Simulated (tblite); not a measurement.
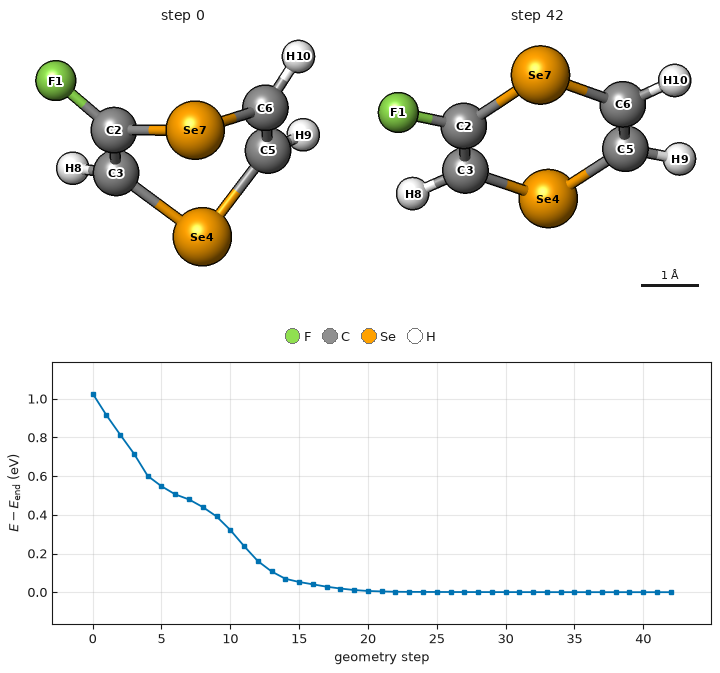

First and last geometry of a relaxation of C₄H₃FSe₂ (charge +1, multiplicity 2), with the history of the run. The picture is a ball-and-stick view, seen from a free direction.

Level of theory: GFN2-xTB geometry optimisation, gas phase in tblite. 

**Read the history and describe the run.**

It converged. Over 42 geometry steps the energy falls by 1.027 eV. The largest move after the best rigid fit is that of Se7, 1.08 Å. Largest moves by element: Se 1.08 Å, F 0.70 Å, H 0.68 Å, C 0.13 Å. Near-neighbour distances that change, for instance: Se4–Se7 3.299 → 3.736 Å, C3–Se4 1.940 → 1.856 Å, C6–Se7 1.938 → 1.872 Å, F1–C2 1.369 → 1.326 Å. Among the angles between lasting bonds that change: C3–Se4–C5 90.0° → 101.4°, F1–C2–Se7 119.9° → 109.6°, C3–C2–Se7 121.3° → 131.5°. Cost: 0.19 s on 1 thread of Arm Neoverse V2, on a shared host.
